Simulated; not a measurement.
**The perfect armchair WSe2 nanoribbon (N = 6, bare edges)**

Wanted: the relaxed geometry and the bands of the armchair WSe2 nanoribbon (N = 6, bare edges).

Main program and level: unnamed code; DFT PBE, plane waves, PAW; relaxation of a wire's period, in the first sound run; inputs show where later runs differ.

## 1. Starting point

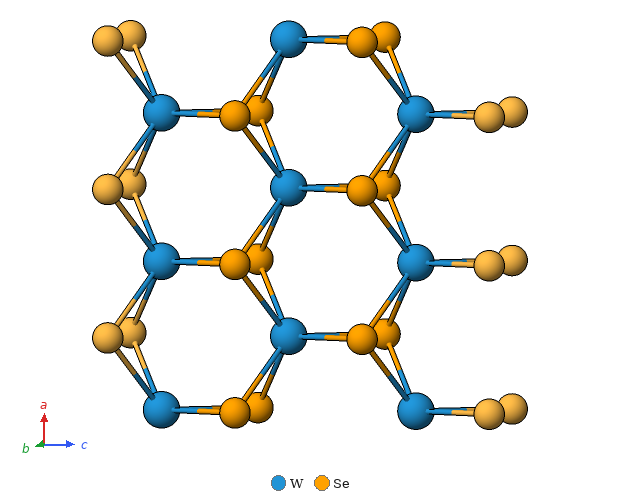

The cell as given, from the side, with the c axis across the page (tungsten blue, selenium orange). Some periodic images of atoms are drawn too.

The cell holds 18 atoms: 6 W and 12 Se. Cell: a = 15.300 Å, b = 10.360 Å, c = 5.750 Å, α = 90.0°, β = 90.0°, γ = 90.0°. Vacuum lies along a and b. The structure's axis is c.

## 2. The relaxed wire

Band widths follow the bond lengths, so the wire is relaxed first. The atoms and the third cell vector are free; the box across stays fixed as vacuum. Moments are seeded so that a magnetic state can form if it lies lower. A Fermi-Dirac smearing is set since the result may be a metal. The pressure printed is a third of the stress's trace over the whole box, vacuum included; only the stress along the axis is relaxed.

The input, input.yaml:

```yaml
crystal:
  lattice:
    - [15.3, 0.0, 0.0]
    - [0.0, 10.36, 0.0]
    - [0.0, 0.0, 5.7504086811]
  atoms:
    - { symbol: W, position: [0.22875817, 0.5, 0.0], spin: 0.3 }
    - { symbol: W, position: [0.445751634, 0.5, 0.0] }
    - { symbol: W, position: [0.662745098, 0.5, 0.0] }
    - { symbol: Se, position: [0.22875817, 0.662162162, 0.333333333] }
    - { symbol: Se, position: [0.22875817, 0.337837838, 0.333333333] }
    - { symbol: Se, position: [0.445751634, 0.662162162, 0.333333333] }
    - { symbol: Se, position: [0.445751634, 0.337837838, 0.333333333] }
    - { symbol: Se, position: [0.662745098, 0.662162162, 0.333333333] }
    - { symbol: Se, position: [0.662745098, 0.337837838, 0.333333333] }
    - { symbol: W, position: [0.337254902, 0.5, 0.5] }
    - { symbol: W, position: [0.554248366, 0.5, 0.5] }
    - { symbol: W, position: [0.77124183, 0.5, 0.5], spin: 0.3 }
    - { symbol: Se, position: [0.337254902, 0.662162162, 0.833333333] }
    - { symbol: Se, position: [0.337254902, 0.337837838, 0.833333333] }
    - { symbol: Se, position: [0.554248366, 0.662162162, 0.833333333] }
    - { symbol: Se, position: [0.554248366, 0.337837838, 0.833333333] }
    - { symbol: Se, position: [0.77124183, 0.662162162, 0.833333333] }
    - { symbol: Se, position: [0.77124183, 0.337837838, 0.833333333] }
magnetization:
  spin_polarized: true
kpoints:
  mp_grid: { grid: [1, 1, 14] }
scf:
  occupations: { method: fermi_dirac, width: 0.05 }
hamiltonian:
  xc: pbe
relax:
  cell: { fix: [a, b, alpha, beta, gamma] }
  max_steps: 45
  f_tol: 0.03
```

The run is started by

```console
dft run input.yaml --threads 8 --pin off --max-ram 16384MiB --backend cpu --events-out ev --progress --plain --runs-dir out
```

Numbers of over 12 decimals in the logs are rounded to 6 here.

The log of the run:

```text
Engine: dft, aarch64-unknown-linux-gnu
Pseudopotentials: kind: paw
Pseudopotential: W, paw, valence charge 14, recommended cutoff 420 eV (normal), W.paw
Pseudopotential: Se, paw, valence charge 16, recommended cutoff 420 eV (normal), Se.paw
Functional definition: PBE
  parameter kappa = 0.804
  parameter beta = 0.066725
  exchange = pbe_x(kappa = kappa, mu = beta*pi^2/3)
  correlation = pbe_c(beta = beta)
Crystal: 18 atoms, lattice volume = 911.486 Å³
Basis set: ecut = 420 eV, 17855 PW (Γ), exchange–correlation on 216×144×80 points (8 copies of the dense FFT grid, shifted against one another)
Bands: 166, of which v1, the nominal top of the filled ones, is band 138 counted from 1 (137 counted from 0)
Symmetry: 4 space group operations
Space group: Pmc21 (ITA 26), of the structure as read, at distance tolerance 9.7e-5 Å
Magnetic group: BNS 26.66 (UNI 164), of the structure as read, at distance tolerance 9.7e-5 Å
k-points: 8 of 14 (time reversal used)
Non-local potential: W, projectors of the file, l = 0: 3, l = 1: 2, l = 2: 2, l = 3: 1
Non-local potential: Se, projectors of the file, l = 0: 2, l = 1: 2, l = 2: 3, l = 3: 1
PAW form: soft (Blöchl's): semilocal exchange-correlation on the pseudo side does not see the compensation charge
PAW one-centre angular grid: W, 590 points (default); XC on 64 Gauss nodes
PAW one-centre angular grid: Se, 590 points (default); XC on 64 Gauss nodes
Initial density: superposition of atomic densities (neutral atoms: chi_scale 0, normalization atom)
Starting moments: Σ|m| = 0.6 μB on 2 of 18 sites
Initial wavefunctions: pseudopotential atomic-orbital guess
Functional: x = pbe(κ = 0.804, μ = 0.219515), c = pbe(β = 0.066725)
SCF iter   1: F=—  HF=-127942.120490 eV  |F-HF|=—  |Δ(HF+E_count)|=         —  Δρ=1.37e-2 (↑1.37e-2 ↓1.31e-2)  dr2=1.52e1  dr2_m=8.63e-3  M=0.043 μB ∫|m|=0.597 μB  β_m=0.30  ethr=3.10e-3  ⟨swp⟩=6.9  Hψ=9596  notcnv=0  defer=30
Mixer restart at iter 1: flushing history
preconditioner: auto → Resta (q_TF=auto, 2.236 Å⁻¹)  ε∞=3.5  [insulator: Δε(μ)=0.230 eV  Ē_g=8.074 eV  σ=0.050 eV  W_gap=0.81  n_scr=164 (ndim 8)  ℏωp=12.8 eV  f_vac=0.526  D(μ)=0.93/eV (n_scr^D=2)  ε∞_Penn≈3.5  vacuum switching on, ρ_ref=4.7e-3 e/Å³]
spin=Collinear: Resta preconditioning applied to the charge; magnetization (m = ρ↑ − ρ↓) channel mixes plain (no charge-response kernel on spin).
SCF iter   2: F=—  HF=-127939.649582 eV  |F-HF|=—  |Δ(HF+E_count)|=    2.47e0  Δρ=8.79e-3 (↑8.79e-3 ↓8.79e-3)  dr2=4.38e0  dr2_m=3.19e-3  M=0.142 μB ∫|m|=0.568 μB  β_m=0.44  ethr=3.10e-3  ⟨swp⟩=2.5  Hψ=3566  notcnv=0  defer=223
preconditioner: auto → LDOS  [metal: Δε(μ)=0.114 eV  Ē_g=7.918 eV  σ=0.050 eV  W_gap=0.49  n_scr=164 (ndim 8)  ℏωp=12.8 eV  f_vac=0.527  D(μ)=3.10/eV (n_scr^D=8)]
spin=Collinear: LDOS preconditioning applied to the charge; magnetization (m = ρ↑ − ρ↓) channel mixes plain (no charge-response kernel on spin).
SCF iter   3: F=—  HF=-127938.620029 eV  |F-HF|=—  |Δ(HF+E_count)|=    1.03e0  Δρ=3.28e-3 (↑3.25e-3 ↓3.28e-3)  dr2=2.93e-1  dr2_m=1.05e-3  M=0.210 μB ∫|m|=0.559 μB  β_m=0.49  ethr=1.59e-3  ⟨swp⟩=2.9  Hψ=3630  notcnv=0  defer=223
SCF iter   4: F=—  HF=-127938.723436 eV  |F-HF|=—  |Δ(HF+E_count)|=         —  Δρ=1.44e-3 (↑1.41e-3 ↓1.44e-3)  dr2=5.97e-2  dr2_m=1.86e-3  M=0.161 μB ∫|m|=0.419 μB  β_m=0.49  ethr=1.06e-4  ⟨swp⟩=2.2  Hψ=4435  notcnv=0  defer=231
SCF iter   5: F=—  HF=-127938.755638 eV  |F-HF|=—  |Δ(HF+E_count)|=   3.22e-2  Δρ=6.08e-4 (↑5.99e-4 ↓6.08e-4)  dr2=8.00e-3  dr2_m=5.62e-4  M=0.160 μB ∫|m|=0.414 μB  β_m=0.61  ethr=2.16e-5  ⟨swp⟩=2.0  Hψ=3500  notcnv=0  defer=231
SCF iter   6: F=—  HF=-127938.768008 eV  |F-HF|=—  |Δ(HF+E_count)|=   1.24e-2  Δρ=2.80e-4 (↑2.80e-4 ↓2.66e-4)  dr2=5.05e-3  dr2_m=9.33e-5  M=0.161 μB ∫|m|=0.403 μB  β_m=0.54  ethr=2.90e-6  ⟨swp⟩=2.2  Hψ=3873  notcnv=0  defer=231
SCF iter   7: F=—  HF=-127938.768317 eV  |F-HF|=—  |Δ(HF+E_count)|=   3.09e-4  Δρ=1.20e-4 (↑1.20e-4 ↓1.09e-4)  dr2=6.47e-4  dr2_m=3.39e-5  M=0.159 μB ∫|m|=0.398 μB  β_m=0.58  ethr=1.83e-6  ⟨swp⟩=2.0  Hψ=3330  notcnv=0  defer=231
SCF iter   8: F=—  HF=-127938.768522 eV  |F-HF|=—  |Δ(HF+E_count)|=   2.05e-4  Δρ=7.10e-5 (↑5.51e-5 ↓7.10e-5)  dr2=1.92e-4  dr2_m=1.36e-5  M=0.160 μB ∫|m|=0.398 μB  β_m=0.62  ethr=2.34e-7  ⟨swp⟩=2.0  Hψ=3379  notcnv=0  defer=231
SCF iter   9: F=—  HF=-127938.768607 eV  |F-HF|=—  |Δ(HF+E_count)|=   8.59e-5  Δρ=3.14e-5 (↑2.82e-5 ↓3.14e-5)  dr2=1.05e-5  dr2_m=5.60e-6  M=0.162 μB ∫|m|=0.399 μB  β_m=0.72  ethr=6.97e-8  ⟨swp⟩=2.0  Hψ=3867  notcnv=0  defer=231
SCF iter  10: F=—  HF=-127938.768646 eV  |F-HF|=—  |Δ(HF+E_count)|=   3.84e-5  Δρ=2.48e-5 (↑2.48e-5 ↓2.30e-5)  dr2=3.19e-6  dr2_m=4.47e-6  M=0.165 μB ∫|m|=0.405 μB  β_m=0.85  ethr=3.81e-9  ⟨swp⟩=3.0  Hψ=5104  notcnv=0  defer=231
SCF iter  11: F=—  HF=-127938.768662 eV  |F-HF|=—  |Δ(HF+E_count)|=   1.56e-5  Δρ=2.49e-5 (↑2.49e-5 ↓2.20e-5)  dr2=3.33e-6  dr2_m=4.36e-6  M=0.169 μB ∫|m|=0.413 μB  β_m=0.92  ethr=1.16e-9  ⟨swp⟩=3.0  Hψ=5416  notcnv=0  defer=231
SCF iter  12: F=—  HF=-127938.768674 eV  |F-HF|=—  |Δ(HF+E_count)|=   1.27e-5  Δρ=2.30e-5 (↑2.27e-5 ↓2.30e-5)  dr2=3.98e-6  dr2_m=4.11e-6  M=0.173 μB ∫|m|=0.423 μB  β_m=0.96  ethr=1.16e-9  ⟨swp⟩=3.0  Hψ=5264  notcnv=0  defer=231
SCF iter  13: F=—  HF=-127938.768695 eV  |F-HF|=—  |Δ(HF+E_count)|=   2.05e-5  Δρ=2.45e-5 (↑2.45e-5 ↓2.20e-5)  dr2=7.33e-6  dr2_m=3.96e-6  M=0.181 μB ∫|m|=0.442 μB  β_m=0.57  ethr=1.16e-9  ⟨swp⟩=3.1  Hψ=5377  notcnv=0  defer=231
SCF iter  14: F=—  HF=-127938.768711 eV  |F-HF|=—  |Δ(HF+E_count)|=   1.63e-5  Δρ=2.23e-5 (↑2.23e-5 ↓1.92e-5)  dr2=8.87e-7  dr2_m=3.45e-6  M=0.188 μB ∫|m|=0.459 μB  β_m=0.23  ethr=1.16e-9  ⟨swp⟩=3.0  Hψ=5317  notcnv=0  defer=231
SCF iter  15: F=—  HF=-127938.768721 eV  |F-HF|=—  |Δ(HF+E_count)|=   9.67e-6  Δρ=1.93e-5 (↑1.93e-5 ↓1.79e-5)  dr2=4.72e-7  dr2_m=2.77e-6  M=0.193 μB ∫|m|=0.470 μB  β_m=0.21  ethr=3.21e-10  ⟨swp⟩=3.1  Hψ=5606  notcnv=0  defer=231
SCF iter  16: F=—  HF=-127938.768744 eV  |F-HF|=—  |Δ(HF+E_count)|=   2.30e-5  Δρ=1.60e-5 (↑1.60e-5 ↓1.42e-5)  dr2=5.87e-7  dr2_m=1.82e-6  M=0.205 μB ∫|m|=0.499 μB  β_m=0.22  ethr=1.71e-10  ⟨swp⟩=4.1  Hψ=6616  notcnv=0  defer=231
SCF iter  17: F=—  HF=-127938.768771 eV  |F-HF|=—  |Δ(HF+E_count)|=   2.73e-5  Δρ=1.04e-5 (↑1.04e-5 ↓8.03e-6)  dr2=6.33e-7  dr2_m=6.10e-7  M=0.226 μB ∫|m|=0.548 μB  β_m=0.58  ethr=1.71e-10  ⟨swp⟩=5.0  Hψ=7985  notcnv=0  defer=231
[...]
spin=Collinear: Resta preconditioning applied to the charge; magnetization (m = ρ↑ − ρ↓) channel mixes plain (no charge-response kernel on spin).
SCF iter   2: F=—  HF=-127940.436814 eV  |F-HF|=—  |Δ(HF+E_count)|=   2.48e-4  Δρ=2.51e-6 (↑2.49e-6 ↓2.51e-6)  dr2=7.95e-8  dr2_m=2.40e-11  M=-0.000 μB ∫|m|=0.000 μB  β_m=0.54  ethr=9.39e-11  ⟨swp⟩=4.0  Hψ=5858  notcnv=0
SCF iter   3: F=—  HF=-127940.436814 eV  |F-HF|=—  |Δ(HF+E_count)|=   4.04e-8  Δρ=1.40e-6 (↑1.40e-6 ↓1.40e-6)  dr2=7.52e-8  dr2_m=1.57e-11  M=-0.000 μB ∫|m|=0.000 μB  β_m=0.52  ethr=2.88e-11  ⟨swp⟩=2.0  Hψ=3330  notcnv=0
SCF iter   4: F=—  HF=-127940.436814 eV  |F-HF|=—  |Δ(HF+E_count)|=   7.54e-9  Δρ=5.77e-7 (↑5.49e-7 ↓5.77e-7)  dr2=1.48e-8  dr2_m=9.13e-12  M=-0.000 μB ∫|m|=0.000 μB  β_m=0.60  ethr=2.72e-11  ⟨swp⟩=2.0  Hψ=2966  notcnv=0
SCF iter   5: F=—  HF=-127940.436814 eV  |F-HF|=—  |Δ(HF+E_count)|=   6.49e-9  Δρ=1.98e-7 (↑1.73e-7 ↓1.98e-7)  dr2=2.30e-9  dr2_m=3.99e-12  M=-0.000 μB ∫|m|=0.000 μB  β_m=0.68  ethr=5.34e-12  ⟨swp⟩=2.0  Hψ=3354  notcnv=0
SCF iter   6: F=—  HF=-127940.436814 eV  |F-HF|=—  |Δ(HF+E_count)|=  4.66e-10  Δρ=1.77e-7 (↑1.77e-7 ↓1.76e-7)  dr2=3.43e-9  dr2_m=1.78e-12  M=-0.000 μB ∫|m|=0.000 μB  β_m=0.53  ethr=1.00e-12  ⟨swp⟩=2.0  Hψ=3624  notcnv=0
SCF iter   7: F=—  HF=-127940.436814 eV  |F-HF|=—  |Δ(HF+E_count)|=  4.51e-10  Δρ=3.59e-8 (↑3.59e-8 ↓3.29e-8)  dr2=4.34e-11  dr2_m=1.08e-12  M=-0.000 μB ∫|m|=0.000 μB  β_m=0.57  ethr=1.00e-12  ⟨swp⟩=2.0  Hψ=3232  notcnv=0
SCF iter   8: F=—  HF=-127940.436814 eV  |F-HF|=—  |Δ(HF+E_count)|=  5.82e-11  Δρ=1.84e-8 (↑1.84e-8 ↓1.52e-8)  dr2=1.45e-11  dr2_m=6.98e-13  M=-0.000 μB ∫|m|=0.000 μB  β_m=0.62  ethr=1.00e-12  ⟨swp⟩=1.0  Hψ=2656  notcnv=0
SCF iter   9: F=-127940.436814 eV  HF=-127940.436814 eV  |F-HF|=1.16e-10  |Δ(HF+E_count)|=  5.82e-11  Δρ=3.89e-8 (↑3.89e-8 ↓3.00e-8)  dr2=1.46e-10  dr2_m=2.04e-13  M=-0.000 μB ∫|m|=0.000 μB  ethr=1.00e-12  ⟨swp⟩=2.2  Hψ=6244  notcnv=0
the starting moments were not kept: the SCF closed with an absolute magnetisation of 4.9e-6 μB, where they sum to 0.6 μB in size (2 sites). That is at most 0.1 of that sum. Measured as dr2_m measures the in/out step, that magnetisation stands 7.5e-13 eV from none, at or under the dr2_threshold of 1.8e-10 eV: it is no larger than a step whose dr2_m would equal this threshold.
SCF 8 converged in 9 iterations: F = -127940.436814 eV  dr2 = 1.46e-10
relax step   8: F+E_penalty+E_count = -127940.43681417 eV  Δ(F+E_penalty+E_count) = +7.033e-4 eV  max|allowed force component| = 1.940e-2 eV/Å  Δτ_max = 0.0000 Å  P = -0.001 GPa  Ω = 900.886 Å³  fix = [a, b, alpha, beta, gamma]  reactions: a -0.023, b +0.054 GPa  stress off target by 3.35e-2 GPa on what of the cell is left free  SCF on the basis re-selected at this cell (its energy is not comparable with the rows above)  (9 SCF iters)
basis re-selected at this cell: Δ(F+E_penalty+E_count) = +7.033e-4 eV, ΔP = +0.000 GPa vs the last step (what re-selecting the basis moved, of the pressure what is left beyond the Pulay correction that the steps carried, after the strain that the cell walked since its last selection, with what the two solves' SCF thresholds leave and, on support functions, any second-order correction that the steps lacked; it is no m [...]
SCF converged after 9 iterations
Magnetization: -0.0000 μB (138.0000 up, 138.0000 down)
Absolute magnetization: 0.0000 μB (∫|ρ↑−ρ↓|, with the PAW one-centre terms)
Spin contamination: 0.0000 ħ² per cell (⟨S²⟩ above its minimum at these occupations)
Per-site moments (μB) at R_I (Å): [(-6.792069051705168e-7, 1.008888), (1.9492732977705038e-7, 1.048629), (1.5787308102050987e-7, 1.036738), (1.5179753140594114e-7, 1.008888), (1.517975317327646e-7, 1.008888), (-1.849234789188207e-8, 1.048629), (-1.8492347559544985e-8, 1.048629), (2.3367641948072383e-9, 1.035992), (2.336764493734283e-9, 1.035992), (1.578730810660772e-7, 1.036738), (1.9492732964031025e-7, 1.048629), (-6.79206905160782e-7, 1.008888), (2.336764209181859e-9, 1.035992), (2.3367646107706298e-9, 1.035992), (-1.849234776512326e-8, 1.048629), (-1.8492347522371352e-8, 1.048629), (1.5179753122615225e-7, 1.008888), (1.5179753167003685e-7, 1.008888)]
Free energy (F): -127940.436814 eV
Harris-Foulkes:  -127940.436814 eV  (|F-HF|=1.16e-10)
Internal energy: -127940.420428 eV  (E = F + TS)
E sigma→0 (E₀):  -127940.428621 eV
Entropy (-TS):   -0.016387 eV (-0.910 meV/atom)
Fermi energy:    2.246017 eV
--- Per-component energies (eV) ---
  E_band       = -7935.298663
  E_kinetic    = 4115.461716
  E_local      = -113228.769492  (includes V_loc(G=0)·N_el)
  E_nonlocal   = -7137.417547
  E_hartree    = 54522.441271
  E_xc         = -2845.234602
  E_vxc        = -2601.313936  (∫ρ·V_xc dr)
  E_paw        = -74313.485727  (= ΣΔE_a)
  E_vpaw       = 1871.865170  (= ΣTr[D̂ρ^β])
  E_aug_tail   = -0.007437  (compensation charges beyond the density's cutoff)
  E_ewald      = 10946.591390
  E_smearing   = -0.016387  (= −TS)
  E_closure    = 0.000000  (closes the sum)
  Σ components = -127940.436814   (vs F -127940.436814, Δ=0.00e0)
--- Forces (eV/Å), atoms counted from 1 ---
  atom   1  W      0.00907293    -0.00000000    -0.00672690
  atom   2  W     -0.01782127    -0.00000000    -0.00221678
  atom   3  W      0.01230656     0.00000000     0.01939594
  atom   4  Se     0.01328742    -0.00086581    -0.00146775
  atom   5  Se     0.01328742     0.00086581    -0.00146775
  atom   6  Se     0.00017207    -0.00641774     0.00039964
  atom   7  Se     0.00017207     0.00641774     0.00039964
  atom   8  Se     0.01121235    -0.00238053    -0.00415951
  atom   9  Se     0.01121235     0.00238053    -0.00415951
  atom  10  W     -0.01230656     0.00000000     0.01939594
  atom  11  W      0.01782127    -0.00000000    -0.00221678
  atom  12  W     -0.00907293    -0.00000000    -0.00672690
  atom  13  Se    -0.01121235    -0.00238053    -0.00415951
  atom  14  Se    -0.01121235     0.00238053    -0.00415951
  atom  15  Se    -0.00017207    -0.00641774     0.00039964
  atom  16  Se    -0.00017207     0.00641774     0.00039964
  atom  17  Se    -0.01328742    -0.00086581    -0.00146775
  atom  18  Se    -0.01328742     0.00086581    -0.00146775
  max |Σ_I F_I| component: 5.94e-6 eV/Å
--- Stress (GPa, compression-positive) ---
       -0.022521       0.000000      -0.000000
        0.000000       0.053566      -0.000000
       -0.000000      -0.000000      -0.033493
  P = ⅓ Tr σ = -0.0008 GPa (-0.008 kbar)
--- Relaxed structure (7 steps of the walk, 7 accepted, 1 SCFs on fresh bases) ---
  F+E_penalty+E_count = -127940.43681417 eV   max|allowed force component| = 1.940e-2 eV/Å   (the final SCF, on the basis selected at the relaxed cell)
  cell:  # Å, volume = 900.8860 Å³
    - [15.3, 0, 0]
    - [0, 10.36, 0]
    - [0, 0, 5.683536]
  atoms:
    - { symbol: W, position: [0.259844, 0.5, 0.030165] }
    - { symbol: W, position: [0.442387, 0.5, -0.010131] }
    - { symbol: W, position: [0.670810, 0.5, 0.020751] }
    - { symbol: Se, position: [0.220768, 0.661324, 0.326214] }
    - { symbol: Se, position: [0.220768, 0.338676, 0.326214] }
    - { symbol: Se, position: [0.442353, 0.656687, 0.334086] }
    - { symbol: Se, position: [0.442353, 0.343313, 0.334086] }
    - { symbol: Se, position: [0.661314, 0.678409, 0.319307] }
    - { symbol: Se, position: [0.661314, 0.321591, 0.319307] }
    - { symbol: W, position: [0.329190, 0.5, 0.520751] }
    - { symbol: W, position: [0.557613, 0.5, 0.489869] }
    - { symbol: W, position: [0.740156, 0.5, 0.530165] }
    - { symbol: Se, position: [0.338686, 0.678409, 0.819307] }
    - { symbol: Se, position: [0.338686, 0.321591, 0.819307] }
    - { symbol: Se, position: [0.557647, 0.656687, 0.834086] }
    - { symbol: Se, position: [0.557647, 0.343313, 0.834086] }
    - { symbol: Se, position: [0.779232, 0.661324, 0.826214] }
    - { symbol: Se, position: [0.779232, 0.338676, 0.826214] }
```

The job ended after 9.6 min (8 threads of Arm Neoverse V1, shared host; peak memory 5.5 GiB; 72 min of CPU time).

The steps of the relaxation:

| step | energy less that of the first step (eV) | largest force component (eV/Å) | pressure (GPa) | volume (Å³) |
| --- | --- | --- | --- | --- |
| 1 | 0.0000 | 2.2107 | -1.27 | 911.49 |
| 2 | -0.9821 | 0.5629 | 0.21 | 901.84 |
| 3 | -1.5345 | 0.3781 | 0.38 | 893.03 |
| 4 | -1.5382 | 0.4806 | -0.19 | 903.89 |
| 5 | -1.6572 | 0.1675 | -0.09 | 901.37 |
| 6 | -1.6657 | 0.0670 | 0.02 | 900.61 |
| 7 | -1.6687 | 0.0194 | 0.00 | 900.89 |
| 8* | -1.6680 | 0.0194 | 0.00 | 900.89 |

Relaxation steps marked * repeat the geometry before them on a plane-wave basis chosen anew for their cell, so energy and pressure can jump there.

The run keeps the 4 symmetry operations that it works with, so distortions that break them were not tested.

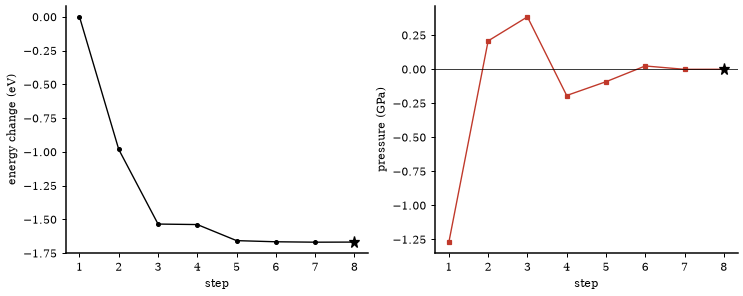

Energy and pressure along the relaxation. Stars mark steps on a basis chosen anew.

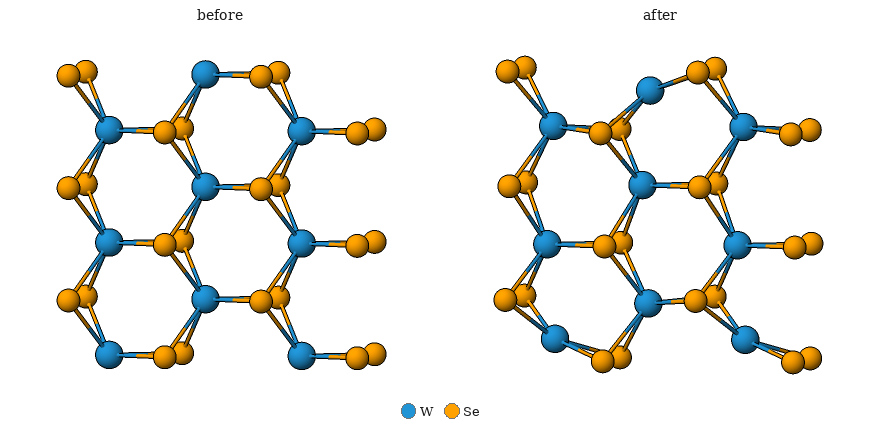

Before and after, at one scale.

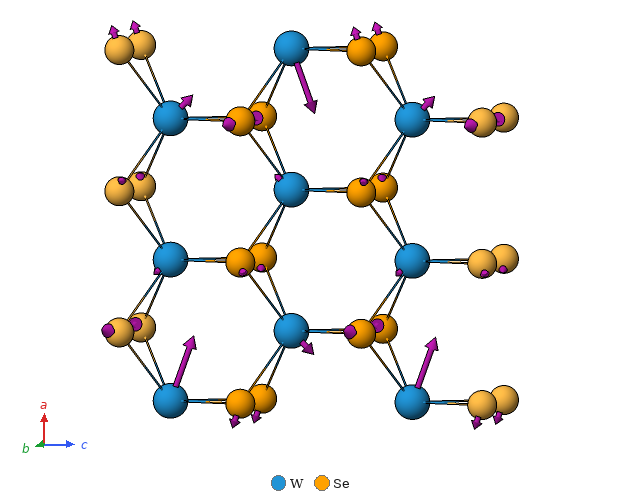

Displacements in the relaxation, exaggerated, measured against the changing cell; the longest in the cell stands for 0.51 Å. Some periodic images of atoms are drawn too.

| cell as run | before | after | change |
| --- | --- | --- | --- |
| c (Å) | 5.750 | 5.684 | -1.2 % |

The atoms that moved most (Å, along periodic axes as changes of fractional coordinates times the final cell, across vacuum about the mean position):

| atom | dx | dy | dz | length |
| --- | --- | --- | --- | --- |
| W1 | 0.476 | 0.000 | 0.171 | 0.506 |
| W12 | -0.476 | 0.000 | 0.171 | 0.506 |
| Se14 | 0.022 | -0.168 | -0.080 | 0.188 |
| Se9 | -0.022 | -0.168 | -0.080 | 0.188 |
| Se13 | 0.022 | 0.168 | -0.080 | 0.188 |
| Se8 | -0.022 | 0.168 | -0.080 | 0.188 |
| W3 | 0.123 | 0.000 | 0.118 | 0.171 |
| W10 | -0.123 | 0.000 | 0.118 | 0.171 |

This step gave:

| Item | Value |
| --- | --- |
| energy at zero smearing | -127940.4286 eV |
| cell length along the wire | 5.684 Å |

The cell's length comes to 5.684 Å with no moment.

[end of part 1 of 3]

[Logs are printed without paths, hosts, clocks, repeated set-up lines and the standing remarks that a program may print on its own settings, such as how far it seeks lower states.]

[Hosts, paths, dates, database ids (printed as entryN), source tags and the programs' standing remarks are cut or masked in the printed files.]
